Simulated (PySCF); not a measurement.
C$_{5}$H$_{9}$FO$_{3}$Si

```xyz
19

O     3.4829    0.8441    0.4301
C     2.5013    0.7737   -0.2506
C     1.1325    0.3842    0.2488
C     0.9962   -1.1396    0.1274
Si   -0.7487   -1.4337   -0.6026
C    -2.0146   -0.4682    0.4727
O    -1.5121    0.7745    1.0008
C    -0.9085    1.5697    0.0963
F    -1.7778    1.9570   -0.8880
O     0.1382    0.9810   -0.5904
H     2.5205    0.9352   -1.3433
H     0.9913    0.7089    1.2847
H     1.1539   -1.6190    1.0905
H     1.7526   -1.5316   -0.5525
H    -0.8224   -1.0709   -2.0149
H    -1.0765   -2.8536   -0.4208
H    -2.2914   -1.0288    1.3652
H    -2.9299   -0.2610   -0.0893
H    -0.5974    2.4874    0.6285
```

Geometry: GFN2-xTB.

The calculation used PBE0/pcSseg-1, SCF density, gas phase, non-relativistic (PySCF).

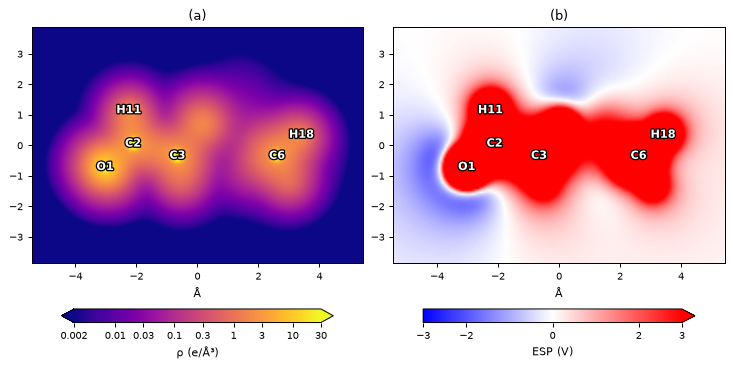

Figure 1. (a) electron density; (b) electrostatic potential on the plane of atoms O1, C2 and C3.

> Read the bonding off the picture.

The plane passes through O, C and H nuclei. C–O (1.20 Å): the density is about 3.4 e/Å³ at the midpoint. C–C (1.51 Å): ρ is about 1.8 e/Å³ halfway. C–H (1.10 Å): ρ at the midpoint is about 2 e/Å³. In this plane, outside the dense part of the molecule, the potential is most negative (−1.8 V) near O1.

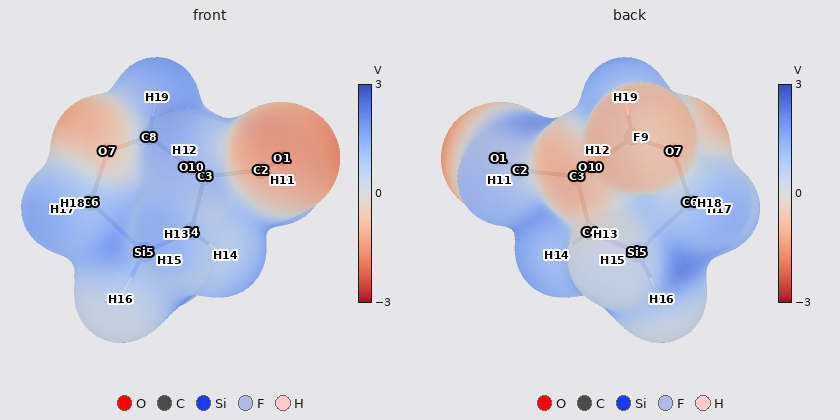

Figure 2. The molecular electrostatic potential painted on the density surface at 0.004 e/bohr³, seen from the front and from behind; red is negative and blue positive.

> Describe the electrostatic potential map.

The most negative region (about −1.6 V, or −37 kcal/mol for a unit charge) lies over O1, the most positive (about +2.0 V, or +46 kcal/mol for a unit charge) over Si5. O1 is a likely acceptor of a hydrogen bond.

Run time: the PBE0/pcSseg-1 NMR shielding run behind this (19 atoms in its input) took 60 s on one thread of Arm Neoverse V2, with a peak memory of 1.1 GiB. The host was shared, so the time is rough.
